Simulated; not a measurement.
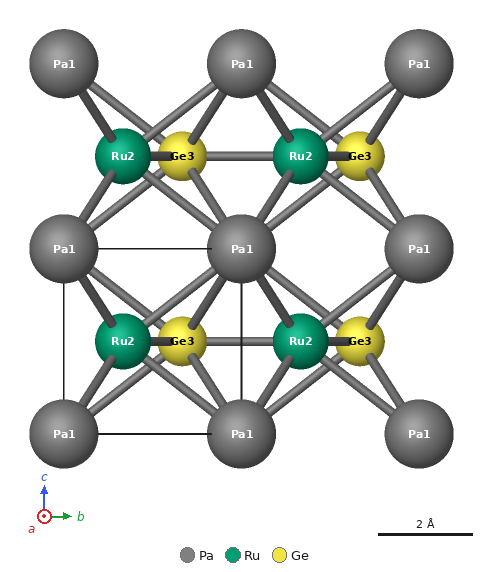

This is the input geometry for a relaxation of a crystal of PaGeRu (built on the BaPtSb type) (coarse preliminary run). The picture is a ball-and-stick view of the cell of the calculation, repeated 1 × 2 × 2 with one cell outlined, seen along the a axis.

Case: volume 22.046 Å^3/atom.

Theory: DFT PBEsol, scalar-relativistic, plane waves, PAW.

Input
```yaml
crystal:
  lattice:
    - [4.3903351602, 0.0, 0.0]
    - [-2.1951675801, 3.8021417799, 0.0]
    - [0.0, 0.0, 3.9621111119]
  atoms:
    - { symbol: Pa, position: [0.0, 0.0, 0.0], spin: 0.14 }
    - { symbol: Ru, position: [0.6666666667, 0.3333333333, 0.5] }
    - { symbol: Ge, position: [0.3333333333, 0.6666666667, 0.5] }
basis:
  ecutwfc: 420
  ecutrho_ratio: 4
kpoints:
  mp_grid: { grid: [6, 6, 4] }
hamiltonian:
  xc: pbesol
scf:
  occupations: { method: gaussian, width: 0.05 }
output:
  forces: true
  stress: true
  eigenvalues: true
  populations: true
magnetization:
  spin_polarized: true
relax:
  f_tol: 0.04
  max_steps: 40
  cell: { stress_tol: 0.4, fix: [volume] }
```

Command:
```bash
dft run input.yaml --threads 4 --pin off --max-ram 4096MiB --backend cpu --events-out ev --progress --plain --runs-dir out
```

Q: What does the optimiser find from here?

A: No atom moves by more than 0.005 Å relative to the cell. The drawn cell changes at constant volume: a = b 4.390 → 4.452 Å (+1.4 %), c 3.962 → 3.853 Å (−2.7 %). Among the contacts that change: Ru2–Ge3 2.535 → 2.570 Å, Pa1–Ru2 3.217 → 3.212 Å, Pa1–Ge3 3.217 → 3.212 Å. The space group stays P-6m2 (No. 187). Over 2 accepted moves (3 points after the start) the energy falls by 3.2 meV per atom. All forces vanish by symmetry, so only the cell relaxes. Pressure: −16.82 GPa at the start and −17.87 GPa at the end. The SCF was repeated once at an unchanged geometry on a basis and grid sized afresh for the cell, which shifted the energy by less than 0.05 meV per atom at most. The program noted that the starting moments weren't kept. The run may lie on a higher electronic state than the lowest, so the end point isn't shown to be the ground-state structure.

The structure at the end:

```
Pa Ru Ge
1.0
     4.45194    0.00000    0.00000
    -2.22597    3.85549    0.00000
     0.00000    0.00000    3.85322
Pa Ru Ge
1 1 1
Direct
  0.00000 0.00000 0.00000
  0.66667 0.33333 0.50000
  0.33333 0.66667 0.50000
```

The end point in the same view:

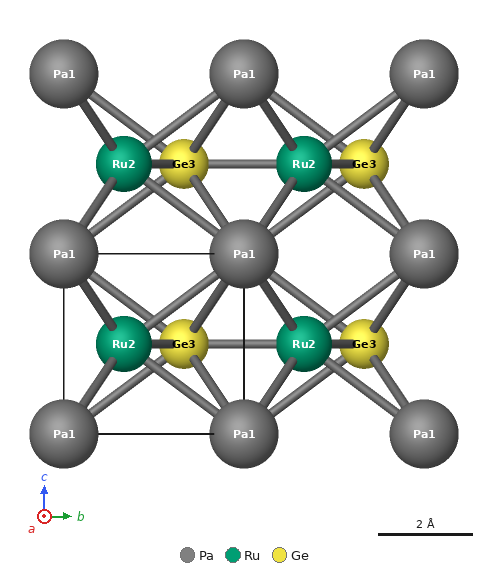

Limits of the set-up: the k-point mesh is coarse for a cell with partly filled bands.

Run time: the PBEsol fixed-volume relaxation behind this (3 atoms in its input) took 29 s of wall time on 4 threads of Arm Neoverse N1. The host was shared, and the program was a development build.
